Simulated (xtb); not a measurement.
Geometry relaxation of C4H6F4N2Sn (part 1 of 4)

C4H6F4N2Sn (trans-Sn(NCMe)2F4), computed with GFN2-xTB (xtb 6.7.1).

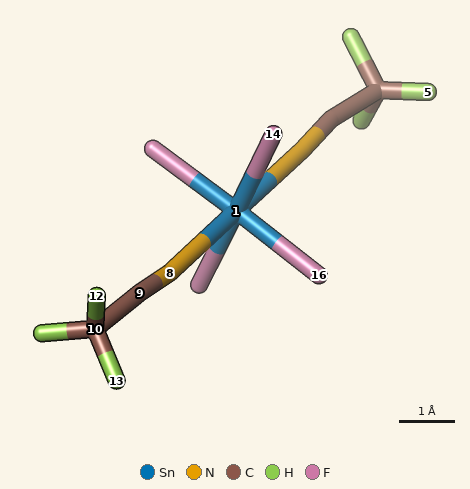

Fig. 1: The input geometry (stick view, seen at a tilt; atoms are numbered from 1 in the order of the input). Sticks mark near contacts.

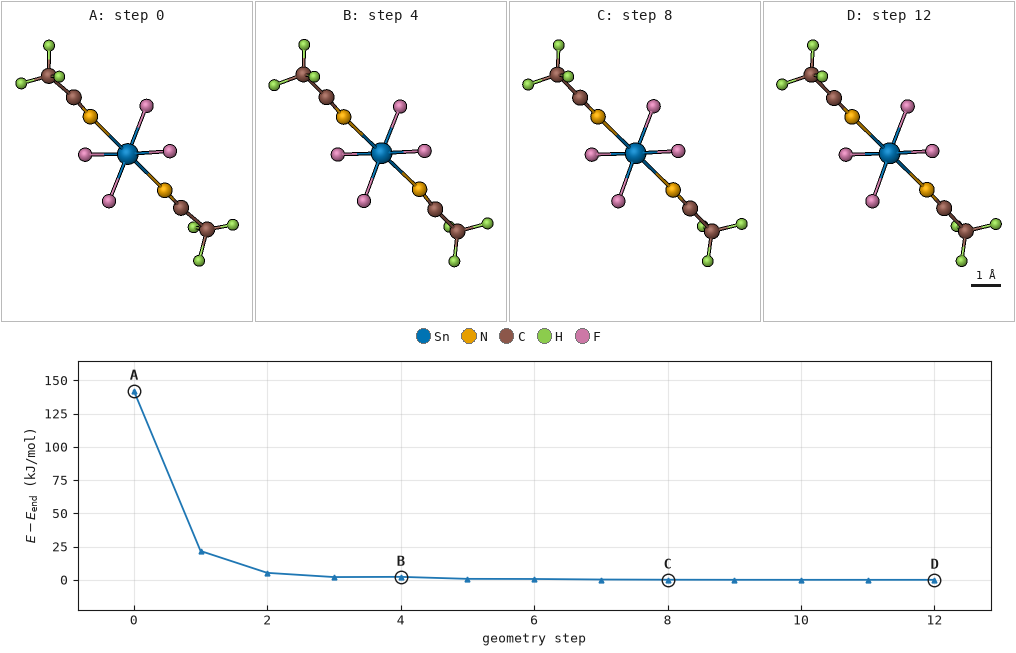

Fig. 2: Frames of the relaxation (ball-and-stick view, seen at a tilt) above the curves, on which the letters mark them (steps are counted from 0).

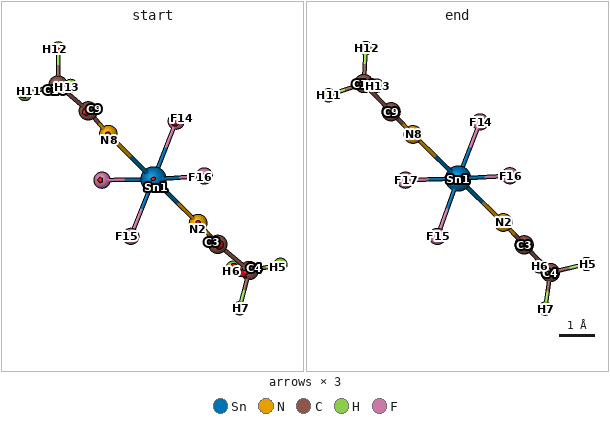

Fig. 3: Before (left) and after (right) the relaxation, at one scale (ball-and-stick view, seen at a tilt). The red arrows give the displacements, magnified 3 times. The atom that moves furthest after the best rigid fit is C4 (0.13 Å). Largest moves by element: C 0.13 Å, F 0.10 Å, H 0.09 Å, N 0.04 Å, Sn 0.03 Å. Distances before and after: C4–H5 0.930 → 1.090 Å, C10–H11 1.004 → 1.090 Å, Sn1–F14 2.046 → 1.970 Å, N8–C9 1.071 → 1.142 Å. Among the angles that change: H6–C4–H7 98.6° → 109.6°, N2–C3–C4 168.9° → 179.9°, H5–C4–H6 120.3° → 109.6°. After 12 geometry steps the energy has fallen by 142.2 kJ/mol. (Atoms are counted from 1 in the order of the input.)

The input that produced these results follows, with the program's output.

Input (start.xyz)
```
17
C4H6F4N2Sn
Sn    -0.046490     0.004840     0.035550
N      0.010650    -0.030010     2.425140
C      0.036810    -0.108520     3.568010
C      0.053060     0.068790     4.982740
H      0.448330     0.840610     5.320120
H      0.410290    -0.938000     5.312700
H     -1.059640    -0.033300     5.289410
N     -0.096350     0.053380    -2.409860
C      0.016880     0.001600    -3.473900
C     -0.057660    -0.060490    -4.949110
H     -0.592610    -0.823630    -5.323300
H      0.964280    -0.210760    -5.345740
H     -0.401650     0.859960    -5.358870
F      1.999110    -0.028160     0.043200
F     -2.045430     0.014110     0.030960
F     -0.050920     1.983280    -0.032750
F     -0.017920    -1.936450     0.000210
```

Launch command:
```bash
xtb start.xyz -o tight -P 1 > xtb.out
```

What the program printed
```
* xtb version 6.7.1
   ID    Z sym.   atoms
    1   50 Sn     1
    2    7 N      2, 8
    3    6 C      3, 4, 9, 10
    4    1 H      5-7, 11-13
    5    9 F      14-17

           -------------------------------------------------
          |                Calculation Setup                |
           -------------------------------------------------

          program call               : xtb start.xyz -o tight -P 1
          coordinate file            : start.xyz
          omp threads                :                     1

           -------------------------------------------------
          |                 G F N 2 - x T B                 |
           -------------------------------------------------

      * Hamiltonian:
        H0-scaling (s, p, d)           1.850000    2.230000    2.230000
        zeta-weighting                 0.500000
      * Dispersion:
        s8                             2.700000
        a1                             0.520000
        a2                             5.000000
        s9                             5.000000
      * Repulsion:
        kExp                           1.500000    1.000000
        rExp                           1.000000
      * Coulomb:
        alpha                          2.000000
        third order                    shell-resolved
        anisotropic                    true
        a3                             3.000000
        a5                             4.000000
        cn-shift                       1.200000
        cn-exp                         4.000000
        max-rad                        5.000000

          ...................................................
          :                      SETUP                      :
          :.................................................:
          :  # basis functions                  56          :
          :  # atomic orbitals                  55          :
          :  # shells                           29          :
          :  # electrons                        64          :
          :  max. iterations                   250          :
          :  Hamiltonian                  GFN2-xTB          :
          :  restarted?                      false          :
          :  GBSA solvation                  false          :
          :  PC potential                    false          :
          :  electronic temp.          300.0000000     K    :
          :  accuracy                    1.0000000          :
          :  -> integral cutoff          0.2500000E+02      :
          :  -> integral neglect         0.1000000E-07      :
          :  -> SCF convergence          0.1000000E-05 Eh   :
          :  -> wf. convergence          0.1000000E-03 e    :
          :  Broyden damping             0.4000000          :
          :  net charge                          0          :
          :  unpaired electrons                  0          :
          ...................................................

 iter      E             dE          RMSdq      gap      omega  full diag
   1    -32.8355804 -0.328356E+02  0.197E+01    2.02       0.0  T
   2    -33.7292788 -0.893698E+00  0.208E+01    3.94       1.0  T
   3    -38.2217746 -0.449250E+01  0.126E+01    4.08       1.0  T
   4    -38.3999232 -0.178149E+00  0.105E+01    3.76       1.0  T
   5    -38.7007443 -0.300821E+00  0.599E+00    3.35       1.0  T
   6    -38.9015056 -0.200761E+00  0.146E+00    2.91       1.0  T
   7    -38.9072779 -0.577231E-02  0.107E+00    2.92       1.0  T
   8    -38.9128783 -0.560039E-02  0.440E-01    2.94       1.0  T
   9    -38.9133790 -0.500655E-03  0.143E-01    2.96       1.0  T
  10    -38.9134049 -0.259041E-04  0.113E-01    2.96       1.0  T
  11    -38.9134925 -0.876601E-04  0.176E-02    2.96       1.4  T
  12    -38.9134945 -0.193403E-05  0.286E-03    2.96       8.5  T
  13    -38.9134944  0.224166E-07  0.301E-03    2.96       8.1  T
  14    -38.9134945 -0.386195E-07  0.597E-04    2.96      40.6  T
  15    -38.9134945  0.326487E-08  0.851E-04    2.96      28.5  T

   *** convergence criteria satisfied after 15 iterations ***

         #    Occupation            Energy/Eh            Energy/eV
      -------------------------------------------------------------
         1        2.0000           -0.8471512             -23.0522
       ...           ...                  ...                  ...
        26        2.0000           -0.4537270             -12.3465
        27        2.0000           -0.4493678             -12.2279
        28        2.0000           -0.4479079             -12.1882
        29        2.0000           -0.4449911             -12.1088
        30        2.0000           -0.4424481             -12.0396
        31        2.0000           -0.4422673             -12.0347
        32        2.0000           -0.4393854             -11.9563 (HOMO)
        33                         -0.3306928              -8.9986 (LUMO)
        34                         -0.2624324              -7.1411
        35                         -0.2572296              -6.9996
        36                         -0.2246447              -6.1129
        37                         -0.2211975              -6.0191
       ...                                ...                  ...
        55                          1.5680672              42.6693
      -------------------------------------------------------------
                  HL-Gap            0.1086926 Eh            2.9577 eV
             Fermi-level           -0.3850391 Eh          -10.4774 eV

 SCC (total)                   0 d,  0 h,  0 min,  0.035 sec
 SCC setup                      ...        0 min,  0.000 sec (  0.336%)
 Dispersion                     ...        0 min,  0.000 sec (  0.282%)
 classical contributions        ...        0 min,  0.000 sec (  0.091%)
 integral evaluation            ...        0 min,  0.003 sec (  7.614%)
 iterations                     ...        0 min,  0.020 sec ( 56.644%)
 molecular gradient             ...        0 min,  0.012 sec ( 34.343%)
 printout                       ...        0 min,  0.000 sec (  0.637%)

         :::::::::::::::::::::::::::::::::::::::::::::::::::::
         ::                     SUMMARY                     ::
         :::::::::::::::::::::::::::::::::::::::::::::::::::::
         :: total energy             -38.447298061824 Eh    ::
         :: gradient norm              0.445531785174 Eh/a0 ::
         :: HOMO-LUMO gap              2.957676919600 eV    ::
         ::.................................................::
         :: SCC energy               -38.913554244895 Eh    ::
         :: -> isotropic ES            0.051559023771 Eh    ::
         :: -> anisotropic ES         -0.001531235556 Eh    ::
         :: -> anisotropic XC          0.026555457761 Eh    ::
         :: -> dispersion             -0.010671558161 Eh    ::
         :: repulsion energy           0.466256183070 Eh    ::
         :: add. restraining           0.000000000000 Eh    ::
         :: total charge               0.000000000000 e     ::
         :::::::::::::::::::::::::::::::::::::::::::::::::::::

      -----------------------------------------------------------
     |                   =====================                   |
     |                        A N C O P T                        |
     |                   =====================                   |
     |               Approximate Normal Coordinate               |
     |                Rational Function Optimizer                |
      -----------------------------------------------------------
      -----------------------------------------------------------
     |                   =====================                   |
     |                        A N C O P T                        |
     |                   =====================                   |
     |               Approximate Normal Coordinate               |
     |                Rational Function Optimizer                |
      -----------------------------------------------------------

          ...................................................
          :                      SETUP                      :
          :.................................................:
          :   optimization level             tight          :
          :   max. optcycles                   200          :
          :   ANC micro-cycles                  20          :
          :   degrees of freedom                45          :
          :.................................................:
          :   RF solver                   davidson          :
          :   write xtbopt.log                true          :
          :   linear?                        false          :
          :   energy convergence         0.1000000E-05 Eh   :
          :   grad. convergence          0.8000000E-03 Eh/α :
          :   maxmium RF displ.          1.0000000          :
          :   Hlow (freq-cutoff)         0.1000000E-01      :
          :   Hmax (freq-cutoff)         5.0000000          :
          :   S6 in model hess.         20.0000000          :
          ...................................................

generating ANC from exact Hessian ...
Using Lindh-Hessian (1995)
 Shifting diagonal of input Hessian by    9.8563450549636108E-003
 Lowest  eigenvalues of input Hessian
    0.000000    0.000000    0.000000    0.000000    0.000000    0.000000
    0.010000    0.010021    0.010292    0.010603    0.011277    0.011388
    0.011480    0.011708    0.011984    0.012654    0.014533    0.015144
 Highest eigenvalues
    1.061249    1.197160    1.374805    1.705081    2.599425    2.882067

........................................................................
.............................. CYCLE    1 ..............................
........................................................................

 iter      E             dE          RMSdq      gap      omega  full diag
   1    -38.9134945 -0.389135E+02  0.400E-04    2.96       0.0  T
   2    -38.9134945  0.209447E-09  0.192E-04    2.96     126.1  T
   3    -38.9134945 -0.880256E-09  0.164E-04    2.96     147.9  T
     SCC iter.                  ...        0 min,  0.004 sec
     gradient                   ...        0 min,  0.009 sec
 * total energy  :   -38.4472981 Eh     change       -0.3706504E-08 Eh
   gradient norm :     0.4455316 Eh/α   predicted     0.0000000E+00 (-100.00%)
   displ. norm   :     0.2451626 α      lambda       -0.9257460E-01
   maximum displ.:     0.1434590 α      in ANC's #43, #45, #32, ...

........................................................................
.............................. CYCLE    2 ..............................
........................................................................

 iter      E             dE          RMSdq      gap      omega  full diag
   1    -38.8506738 -0.388507E+02  0.569E-01    3.04       0.0  T
   2    -38.8511081 -0.434326E-03  0.438E-01    3.11       1.0  T
   3    -38.8512603 -0.152122E-03  0.292E-01    3.08       1.0  T
   4    -38.8510472  0.213095E-03  0.146E-01    3.09       1.0  T
   5    -38.8513860 -0.338889E-03  0.370E-02    3.09       1.0  T
   6    -38.8513916 -0.558470E-05  0.194E-02    3.09       1.2  T
   7    -38.8513895  0.213322E-05  0.205E-02    3.09       1.2  T
   8    -38.8513919 -0.236460E-05  0.757E-03    3.09       3.2  T
   9    -38.8513923 -0.426872E-06  0.176E-03    3.09      13.8  T
  10    -38.8513923 -0.135037E-07  0.101E-03    3.09      24.0  T
  11    -38.8513923 -0.797778E-08  0.249E-04    3.09      97.2  T
  12    -38.8513923 -0.181501E-09  0.750E-05    3.09     323.4  T
     SCC iter.                  ...        0 min,  0.017 sec
     gradient                   ...        0 min,  0.011 sec
 * total energy  :   -38.4931876 Eh     change       -0.4588950E-01 Eh
   gradient norm :     0.0976738 Eh/α   predicted    -0.4906940E-01 (   6.93%)
   displ. norm   :     0.1841482 α      lambda       -0.9464433E-02
   maximum displ.:     0.0703363 α      in ANC's #22, #26, #21, ...

........................................................................
.............................. CYCLE    3 ..............................
........................................................................

 iter      E             dE          RMSdq      gap      omega  full diag
   1    -38.8613880 -0.388614E+02  0.356E-01    3.15       0.0  T
   2    -38.8615157 -0.127709E-03  0.358E-01    3.18       1.0  T
   3    -38.8615634 -0.476351E-04  0.250E-01    3.18       1.0  T
   4    -38.8614788  0.845903E-04  0.797E-02    3.18       1.0  T
   5    -38.8615669 -0.881110E-04  0.202E-02    3.18       1.2  T
   6    -38.8615670 -0.140019E-06  0.746E-03    3.18       3.3  T
   7    -38.8615671 -0.462836E-07  0.421E-03    3.18       5.8  T
   8    -38.8615671 -0.102020E-08  0.182E-03    3.18      13.3  T
   9    -38.8615671 -0.244963E-07  0.649E-04    3.18      37.4  T
  10    -38.8615671 -0.790031E-09  0.282E-04    3.18      85.9  T
     SCC iter.                  ...        0 min,  0.015 sec
     gradient                   ...        0 min,  0.012 sec
 * total energy  :   -38.4994557 Eh     change       -0.6268102E-02 Eh
   gradient norm :     0.0369095 Eh/α   predicted    -0.4892687E-02 ( -21.94%)
   displ. norm   :     0.1374225 α      lambda       -0.2482190E-02
   maximum displ.:     0.0503093 α      in ANC's #11, #8, #24, ...

........................................................................
.............................. CYCLE    4 ..............................
........................................................................
```

Time and hardware: the xtb run behind this (17 atoms in its input) took 0.37 s (wall time) on one thread of Intel Xeon Platinum 8259CL (Skylake/Cascade Lake). The host was shared with other jobs.
